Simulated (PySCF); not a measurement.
**C₃H₉AlS: core binding energies at several levels of theory**

Aim: compute the core binding energies of C₃H₉AlS (`CC[S][AlH][CH3]`) at several levels, and see how far they spread and what each costs.

The runs use PySCF 2.14.0, with density-fitted response routines of our own; the level of theory stands in each step. All values are computed, except where a source is named. Atoms count from 0, in the outputs and in this text.

**1. The molecule as given**

14 atoms, charge 0, multiplicity 1; geometry from: PBE0-D3(BJ)/def2-SVP.

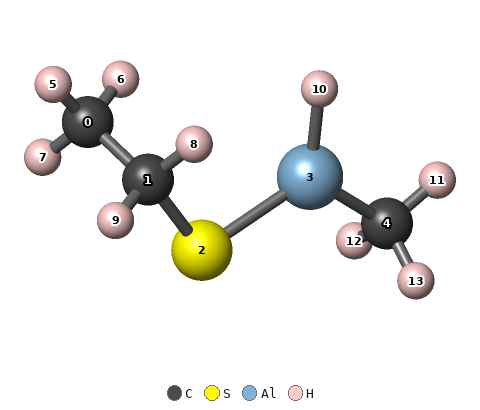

As it starts; carbon dark grey, sulfur yellow, aluminium light blue, hydrogen pink, atoms numbered; sticks join atoms by distance.

**2. Core holes by ΔSCF: SCAN, X2C**

The job: settings as JSON, then the geometry in Å.

```
{"job": {"kind": "xps"}, "charge": 0, "multiplicity": 1}
C     -2.449855    -0.142275    -0.109564
C     -1.633722    -0.302221     1.156494
S     -0.046290    -1.188306     0.877603
Al     1.302166     0.451786     0.367299
C      3.147996     0.022168    -0.095667
H     -3.426010     0.318539     0.113558
H     -1.930176     0.501496    -0.836311
H     -2.629245    -1.114800    -0.591193
H     -1.431346     0.673397     1.623521
H     -2.173395    -0.908433     1.899441
H      0.679262     1.915764     0.431564
H      3.726228     0.911638    -0.391207
H      3.188820    -0.700713    -0.927271
H      3.667561    -0.447972     0.756275
```

With the program's defaults for keys left out, this is: delta-SCF UKS SCAN, pcX-2 on the ionised atom, pcseg-1 elsewhere, spin-free X2C.

The run is started by

```bash
$ OMP_NUM_THREADS=1 python probes_run.py task.json out
```

One launch serves the whole session: the jobs run in the order shown.

What it wrote:

```text
ground state, core basis on atom 0 (C), 154 functions
  cycle   1  E = -761.62418114  |g| = 5.78e-01
  cycle   2  E = -761.53181976  |g| = 7.85e-01
  cycle   3  E = -761.71889239  |g| = 7.84e-02
  cycle   4  E = -761.72075044  |g| = 4.11e-02
  cycle   5  E = -761.72129568  |g| = 9.36e-03
  cycle   6  E = -761.72132090  |g| = 2.43e-03
  cycle   7  E = -761.72132270  |g| = 8.40e-04
  cycle   8  E = -761.72132328  |g| = 3.39e-04
  E(ground) = -761.77267943 Eh
hole in C 1s of atom 0
  cycle   1  E = -750.47602415  |g| = 1.50e+00
  cycle   2  E = -749.66159509  |g| = 1.88e+00
  cycle   3  E = -750.96631174  |g| = 3.74e-01
  cycle   4  E = -751.00158896  |g| = 2.43e-01
  cycle   5  E = -751.03536898  |g| = 5.71e-02
  cycle   6  E = -751.03678182  |g| = 1.24e-02
  cycle   7  E = -751.03685884  |g| = 6.34e-03
  cycle   8  E = -751.03688806  |g| = 2.10e-03
  cycle   9  E = -751.03689103  |g| = 1.12e-03
  cycle  10  E = -751.03689097  |g| = 3.47e-04
  E(ion) = -751.08781071 Eh   <S^2> = 0.7684   hole on atom = 1.000   binding energy = 290.750 eV
ground state, core basis on atom 1 (C), 154 functions
  cycle   1  E = -761.72285400  |g| = 5.88e-02
  cycle   2  E = -761.72280415  |g| = 2.45e-02
  cycle   3  E = -761.72284876  |g| = 2.09e-02
  cycle   4  E = -761.72295135  |g| = 2.94e-03
  cycle   5  E = -761.72295583  |g| = 5.37e-04
  cycle   6  E = -761.72295521  |g| = 5.18e-05
  E(ground) = -761.77395395 Eh
hole in C 1s of atom 1
  cycle   1  E = -750.43917053  |g| = 1.51e+00
  cycle   2  E = -748.52679391  |g| = 2.32e+00
  cycle   3  E = -750.76435174  |g| = 6.21e-01
  cycle   4  E = -750.94284227  |g| = 3.45e-01
  cycle   5  E = -751.01561569  |g| = 1.03e-01
  cycle   6  E = -751.02033022  |g| = 2.47e-02
  cycle   7  E = -751.02074012  |g| = 8.57e-03
  cycle   8  E = -751.02080396  |g| = 2.99e-03
  cycle   9  E = -751.02081624  |g| = 1.90e-03
  cycle  10  E = -751.02082170  |g| = 7.11e-04
  cycle  11  E = -751.02082301  |g| = 3.29e-04
  E(ion) = -751.07259043 Eh   <S^2> = 0.7796   hole on atom = 1.000   binding energy = 291.199 eV
ground state, core basis on atom 2 (S), 165 functions
  cycle   1  E = -761.86844173  |g| = 4.05e-01
  cycle   2  E = -761.86814024  |g| = 4.85e-02
  cycle   3  E = -761.86704126  |g| = 7.83e-02
  cycle   4  E = -761.86884208  |g| = 5.23e-03
  cycle   5  E = -761.86884563  |g| = 2.39e-03
  cycle   6  E = -761.86884570  |g| = 2.93e-04
  E(ground) = -761.90609851 Eh
hole in S 1s of atom 2
  cycle   1  E = -669.65239532  |g| = 5.08e+00
  cycle   2  E = -669.60263178  |g| = 2.31e+00
  cycle   3  E = -669.36291340  |g| = 1.50e+00
  cycle   4  E = -670.83169186  |g| = 3.05e-01
  cycle   5  E = -670.87598707  |g| = 1.34e-01
  cycle   6  E = -670.88499258  |g| = 3.77e-02
  cycle   7  E = -670.88558098  |g| = 1.32e-02
  cycle   8  E = -670.88564297  |g| = 8.15e-03
  cycle   9  E = -670.88567747  |g| = 9.48e-04
  cycle  10  E = -670.88567794  |g| = 3.31e-04
  E(ion) = -670.91432719 Eh   <S^2> = 0.7514   hole on atom = 1.000   binding energy = 2476.012 eV
hole in S 2p of atom 2
  cycle   1  E = -755.20477076  |g| = 1.53e+00
  cycle   2  E = -754.88895335  |g| = 1.41e+00
  cycle   3  E = -755.58029165  |g| = 3.62e-01
  cycle   4  E = -755.65405620  |g| = 1.24e-01
  cycle   5  E = -755.66037421  |g| = 5.95e-02
  cycle   6  E = -755.66233382  |g| = 1.47e-02
  cycle   7  E = -755.66244383  |g| = 7.10e-03
  cycle   8  E = -755.66247221  |g| = 2.03e-03
  cycle   9  E = -755.66247636  |g| = 1.33e-03
  cycle  10  E = -755.66247584  |g| = 4.92e-04
  E(ion) = -755.70541257 Eh   <S^2> = 0.7556   hole on atom = 1.001   binding energy = 168.729 eV
  2p3/2 = 168.189 eV   2p1/2 = 169.424 eV
ground state, core basis on atom 3 (Al), 165 functions
  cycle   1  E = -761.79213832  |g| = 2.42e-01
  cycle   2  E = -761.79195486  |g| = 5.14e-02
  cycle   3  E = -761.79143381  |g| = 5.92e-02
  cycle   4  E = -761.79244316  |g| = 1.28e-02
  cycle   5  E = -761.79247973  |g| = 8.81e-04
  cycle   6  E = -761.79247902  |g| = 1.83e-04
  E(ground) = -761.80724352 Eh
hole in Al 1s of atom 3
  cycle   1  E = -703.20701537  |g| = 3.97e+00
  cycle   2  E = -702.69264665  |g| = 2.25e+00
  cycle   3  E = -703.31245018  |g| = 1.07e+00
  cycle   4  E = -704.09450771  |g| = 4.22e-01
  cycle   5  E = -704.19822418  |g| = 1.70e-01
  cycle   6  E = -704.21649457  |g| = 7.01e-02
  cycle   7  E = -704.21955642  |g| = 1.88e-02
  cycle   8  E = -704.21974478  |g| = 5.47e-03
  cycle   9  E = -704.21975964  |g| = 2.50e-03
  cycle  10  E = -704.21976383  |g| = 6.23e-04
  cycle  11  E = -704.21976272  |g| = 2.07e-04
  E(ion) = -704.23821661 Eh   <S^2> = 0.7528   hole on atom = 1.000   binding energy = 1566.533 eV
hole in Al 2p of atom 3
  cycle   1  E = -758.54266352  |g| = 1.07e+00
  cycle   2  E = -757.96336189  |g| = 1.25e+00
  cycle   3  E = -758.60062823  |g| = 5.30e-01
  cycle   4  E = -758.82391723  |g| = 1.07e-01
  cycle   5  E = -758.82826715  |g| = 5.78e-02
  cycle   6  E = -758.83010201  |g| = 2.51e-02
  cycle   7  E = -758.83050930  |g| = 6.70e-03
  cycle   8  E = -758.83053108  |g| = 2.13e-03
  cycle   9  E = -758.83053515  |g| = 8.35e-04
  cycle  10  E = -758.83053560  |g| = 3.54e-04
  E(ion) = -758.85217069 Eh   <S^2> = 0.7572   hole on atom = 1.003   binding energy = 80.412 eV
  2p3/2 = 79.967 eV   2p1/2 = 80.522 eV
ground state, core basis on atom 4 (C), 154 functions
  cycle   1  E = -761.72222920  |g| = 5.75e-02
  cycle   2  E = -761.72218524  |g| = 1.99e-02
  cycle   3  E = -761.72215963  |g| = 2.18e-02
  cycle   4  E = -761.72229946  |g| = 1.81e-03
  cycle   5  E = -761.72230049  |g| = 5.25e-04
  cycle   6  E = -761.72230186  |g| = 7.32e-05
  E(ground) = -761.77345903 Eh
hole in C 1s of atom 4
  cycle   1  E = -750.50198694  |g| = 1.50e+00
  cycle   2  E = -749.94245096  |g| = 1.72e+00
  cycle   3  E = -751.01808842  |g| = 3.34e-01
  cycle   4  E = -751.02219834  |g| = 2.66e-01
  cycle   5  E = -751.07286174  |g| = 5.08e-02
  cycle   6  E = -751.07441402  |g| = 1.89e-02
  cycle   7  E = -751.07458832  |g| = 9.37e-03
  cycle   8  E = -751.07463934  |g| = 1.90e-03
  cycle   9  E = -751.07464270  |g| = 7.32e-04
  cycle  10  E = -751.07464275  |g| = 3.25e-04
  E(ion) = -751.12451025 Eh   <S^2> = 0.7673   hole on atom = 1.000   binding energy = 289.773 eV
```

It took 47 s on 1 thread of Arm Neoverse V1, shared host; peak memory 0.71 GiB.

Binding energies by hole, beside the orbital energy of the ground state; the difference holds orbital relaxation and, for a density functional, its self-interaction error:

```tsv
hole	stands for	environment	ΔSCF (eV; 2p as the shell's mean)	−ε (eV)	⟨S²⟩
C1s on C0	C0	methyl carbon	290.75	273.6	0.768
C1s on C1	C1	sp3 CH2 bonded to S	291.20	274.7	0.780
S1s on S2	S2	sulfur bonded to C, Al	2476.01	2414.3	0.751
S2p on S2	S2	sulfur bonded to C, Al	168.60	157.5	0.756
Al1s on Al3	Al3	aluminium bonded to C, S, H	1566.53	1518.1	0.753
Al2p on Al3	Al3	aluminium bonded to C, S, H	80.15	70.7	0.757
C1s on C4	C4	methyl carbon bonded to Al	289.77	273.0	0.767
```

With the spin-orbit splitting: S2 2p3/2 168.19, 2p1/2 169.42 eV; Al3 2p3/2 79.97, 2p1/2 80.52 eV. The table gives each 2p level as the mean over the whole 2p shell (two parts 2p3/2, one part 2p1/2), which differs a little from the single hole in the log.

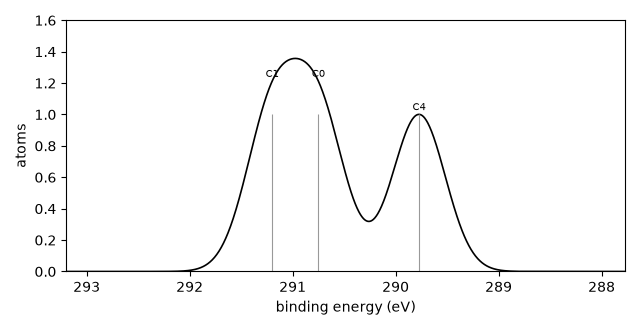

The C1s photoelectron lines, weighted by the number of atoms. Lines are broadened to a width of 0.60 eV (Gaussian).

**3. X-ray photoelectron lines: B3LYP, X2C**

Same as in step 2 but for these lines:

```diff
@@ -1,2 +1,2 @@
-{"job": {"kind": "xps"}, "charge": 0, "multiplicity": 1}
+{"job": {"kind": "xps", "xc": "B3LYP"}, "charge": 0, "multiplicity": 1}
 C     -2.449855    -0.142275    -0.109564
```

Level: delta-SCF UKS B3LYP, pcX-2 on the ionised atom, pcseg-1 elsewhere, spin-free X2C.

What it wrote:

```text
ground state, core basis on atom 0 (C), 154 functions
  cycle   1  E = -761.76793369  |g| = 4.80e-01
  cycle   2  E = -761.73165788  |g| = 5.94e-01
  cycle   3  E = -761.83555768  |g| = 3.39e-02
  cycle   4  E = -761.83590974  |g| = 1.55e-02
  cycle   5  E = -761.83597649  |g| = 4.72e-03
  cycle   6  E = -761.83598319  |g| = 8.65e-04
  cycle   7  E = -761.83598337  |g| = 2.55e-04
  E(ground) = -761.83553660 Eh
hole in C 1s of atom 0
  cycle   1  E = -750.59541327  |g| = 1.51e+00
  cycle   2  E = -750.07782652  |g| = 1.73e+00
  cycle   3  E = -751.11262461  |g| = 2.79e-01
  cycle   4  E = -751.13929917  |g| = 1.25e-01
  cycle   5  E = -751.14804761  |g| = 2.94e-02
  cycle   6  E = -751.14847746  |g| = 5.84e-03
  cycle   7  E = -751.14849809  |g| = 2.04e-03
  cycle   8  E = -751.14850129  |g| = 8.70e-04
  cycle   9  E = -751.14850211  |g| = 3.50e-04
  E(ion) = -751.14798060 Eh   <S^2> = 0.7599   hole on atom = 1.000   binding energy = 290.823 eV
ground state, core basis on atom 1 (C), 154 functions
  cycle   1  E = -761.83692976  |g| = 4.25e-02
  cycle   2  E = -761.83688200  |g| = 2.00e-02
  cycle   3  E = -761.83690001  |g| = 1.79e-02
  cycle   4  E = -761.83698209  |g| = 1.09e-03
  cycle   5  E = -761.83698286  |g| = 2.19e-04
  E(ground) = -761.83642238 Eh
hole in C 1s of atom 1
  cycle   1  E = -750.56197394  |g| = 1.52e+00
  cycle   2  E = -749.50664591  |g| = 2.05e+00
  cycle   3  E = -751.06740164  |g| = 3.61e-01
  cycle   4  E = -751.11722178  |g| = 1.76e-01
  cycle   5  E = -751.13407728  |g| = 5.03e-02
  cycle   6  E = -751.13533665  |g| = 8.24e-03
  cycle   7  E = -751.13538310  |g| = 2.26e-03
  cycle   8  E = -751.13538994  |g| = 9.36e-04
  cycle   9  E = -751.13539104  |g| = 4.78e-04
  E(ion) = -751.13475606 Eh   <S^2> = 0.7629   hole on atom = 1.000   binding energy = 291.207 eV
ground state, core basis on atom 2 (S), 165 functions
  cycle   1  E = -761.97079837  |g| = 2.23e-01
  cycle   2  E = -761.97088811  |g| = 3.86e-02
  cycle   3  E = -761.97087827  |g| = 2.75e-02
  cycle   4  E = -761.97101326  |g| = 7.42e-03
  cycle   5  E = -761.97102798  |g| = 1.16e-03
  cycle   6  E = -761.97102952  |g| = 1.69e-04
  E(ground) = -761.97066348 Eh
hole in S 1s of atom 2
  cycle   1  E = -669.83743828  |g| = 5.14e+00
  cycle   2  E = -670.17250012  |g| = 2.19e+00
  cycle   3  E = -670.69651771  |g| = 8.46e-01
  cycle   4  E = -671.01675951  |g| = 2.72e-01
  cycle   5  E = -671.05377041  |g| = 8.25e-02
  cycle   6  E = -671.05714466  |g| = 1.88e-02
  cycle   7  E = -671.05731100  |g| = 5.65e-03
  cycle   8  E = -671.05732676  |g| = 7.41e-04
  cycle   9  E = -671.05732675  |g| = 3.75e-04
  E(ion) = -671.05690173 Eh   <S^2> = 0.7516   hole on atom = 1.000   binding energy = 2473.889 eV
hole in S 2p of atom 2
  cycle   1  E = -755.33711857  |g| = 1.52e+00
  cycle   2  E = -755.27658792  |g| = 1.25e+00
  cycle   3  E = -755.75528251  |g| = 2.04e-01
  cycle   4  E = -755.77569426  |g| = 9.50e-02
  cycle   5  E = -755.78012325  |g| = 3.08e-02
  cycle   6  E = -755.78063275  |g| = 3.49e-03
  cycle   7  E = -755.78063873  |g| = 1.18e-03
  cycle   8  E = -755.78064024  |g| = 4.00e-04
  E(ion) = -755.78014483 Eh   <S^2> = 0.7530   hole on atom = 1.001   binding energy = 168.453 eV
  2p3/2 = 167.954 eV   2p1/2 = 169.178 eV
ground state, core basis on atom 3 (Al), 165 functions
  cycle   1  E = -761.87905020  |g| = 1.37e-01
  cycle   2  E = -761.87911415  |g| = 2.86e-02
  cycle   3  E = -761.87912180  |g| = 1.91e-02
  cycle   4  E = -761.87918160  |g| = 6.33e-03
  cycle   5  E = -761.87919364  |g| = 3.35e-04
  E(ground) = -761.87910719 Eh
hole in Al 1s of atom 3
  cycle   1  E = -703.32031077  |g| = 4.02e+00
  cycle   2  E = -703.04431839  |g| = 2.17e+00
  cycle   3  E = -703.75515365  |g| = 8.80e-01
  cycle   4  E = -704.22427348  |g| = 4.11e-01
  cycle   5  E = -704.34135709  |g| = 1.02e-01
  cycle   6  E = -704.34752975  |g| = 4.53e-02
  cycle   7  E = -704.34875158  |g| = 9.47e-03
  cycle   8  E = -704.34879987  |g| = 2.25e-03
  cycle   9  E = -704.34880283  |g| = 8.50e-04
  cycle  10  E = -704.34880324  |g| = 3.40e-04
  E(ion) = -704.34871602 Eh   <S^2> = 0.7526   hole on atom = 1.000   binding energy = 1565.482 eV
hole in Al 2p of atom 3
  cycle   1  E = -758.63634658  |g| = 1.08e+00
  cycle   2  E = -758.29906570  |g| = 1.13e+00
  cycle   3  E = -758.78267132  |g| = 4.17e-01
  cycle   4  E = -758.91758301  |g| = 8.20e-02
  cycle   5  E = -758.92138021  |g| = 3.20e-02
  cycle   6  E = -758.92199911  |g| = 1.00e-02
  cycle   7  E = -758.92206546  |g| = 2.13e-03
  cycle   8  E = -758.92206970  |g| = 7.75e-04
  cycle   9  E = -758.92207213  |g| = 4.26e-04
  E(ion) = -758.92198325 Eh   <S^2> = 0.7579   hole on atom = 1.003   binding energy = 80.467 eV
  2p3/2 = 80.186 eV   2p1/2 = 80.638 eV
ground state, core basis on atom 4 (C), 154 functions
  cycle   1  E = -761.83647164  |g| = 4.29e-02
  cycle   2  E = -761.83645640  |g| = 1.71e-02
  cycle   3  E = -761.83648023  |g| = 1.49e-02
  cycle   4  E = -761.83655018  |g| = 1.49e-03
  cycle   5  E = -761.83655008  |g| = 1.77e-04
  E(ground) = -761.83616320 Eh
hole in C 1s of atom 4
  cycle   1  E = -750.61829767  |g| = 1.51e+00
  cycle   2  E = -750.18216631  |g| = 1.67e+00
  cycle   3  E = -751.15384235  |g| = 2.54e-01
  cycle   4  E = -751.17378284  |g| = 1.18e-01
  cycle   5  E = -751.18313814  |g| = 2.45e-02
  cycle   6  E = -751.18354513  |g| = 3.53e-03
  cycle   7  E = -751.18355347  |g| = 1.91e-03
  cycle   8  E = -751.18355626  |g| = 9.45e-04
  cycle   9  E = -751.18355658  |g| = 3.44e-04
  E(ion) = -751.18317802 Eh   <S^2> = 0.7597   hole on atom = 1.000   binding energy = 289.882 eV
```

Run time: 58 s. Hardware: 1 thread of Arm Neoverse V1, shared host; peak memory 0.73 GiB.

Binding energies by hole, beside the orbital energy of the ground state; the difference holds orbital relaxation and, for a density functional, its self-interaction error:

```tsv
hole	stands for	environment	ΔSCF (eV; 2p as the shell's mean)	−ε (eV)	⟨S²⟩
C1s on C0	C0	methyl carbon	290.82	277.0	0.760
C1s on C1	C1	sp3 CH2 bonded to S	291.21	277.9	0.763
S1s on S2	S2	sulfur bonded to C, Al	2473.89	2424.5	0.752
S2p on S2	S2	sulfur bonded to C, Al	168.36	159.7	0.753
Al1s on Al3	Al3	aluminium bonded to C, S, H	1565.48	1527.3	0.753
Al2p on Al3	Al3	aluminium bonded to C, S, H	80.34	72.9	0.758
C1s on C4	C4	methyl carbon bonded to Al	289.88	276.4	0.760
```

With the spin-orbit splitting: S2 2p3/2 167.95, 2p1/2 169.18 eV; Al3 2p3/2 80.19, 2p1/2 80.64 eV. The table gives each 2p level as the mean over the whole 2p shell (two parts 2p3/2, one part 2p1/2), which differs a little from the single hole in the log.

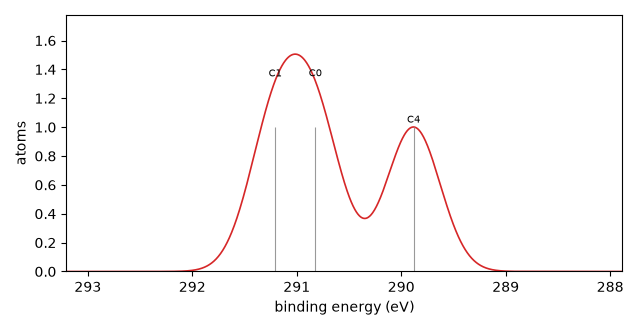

The C1s photoelectron lines, weighted by the number of atoms. Lines are broadened to a width of 0.60 eV (Gaussian).

(Continued in part 2 of 4.)
